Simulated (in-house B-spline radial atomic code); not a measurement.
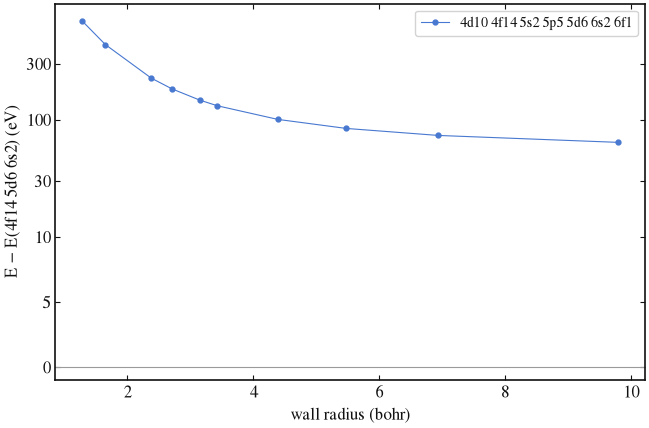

System: the neutral osmium atom, configuration [Xe] 4f14 5d6 6s2 (high spin). It is put inside a hard spherical wall of varying radius. Method: scalar-relativistic (spin-free one-electron X2C) Hartree-Fock, spin-polarised, average of configuration, Fermi nucleus, hard spherical wall, basis-set limit; computed with an in-house B-spline radial code. The plot shows the energy of another filling against the starting one at the same radius, on a scale that is linear within ±10 eV and logarithmic beyond.

> Does confinement change the order of these fillings?

Against 4f14 5d6 6s2: 4d10 4f14 5s2 5p5 5d6 6s2 6f1 lies 63.9 eV above it at 9.8 bohr and never crosses it, ending at 694.7 eV at 1.28 bohr. At the tightest wall the lowest of the fillings run is 4f14 5d6 6s2; others weren't tried.

Time and hardware: 20 timed runs behind this needed 0.26 to 0.46 s of wall time each (median 0.35 s), on one thread (processor not recorded).
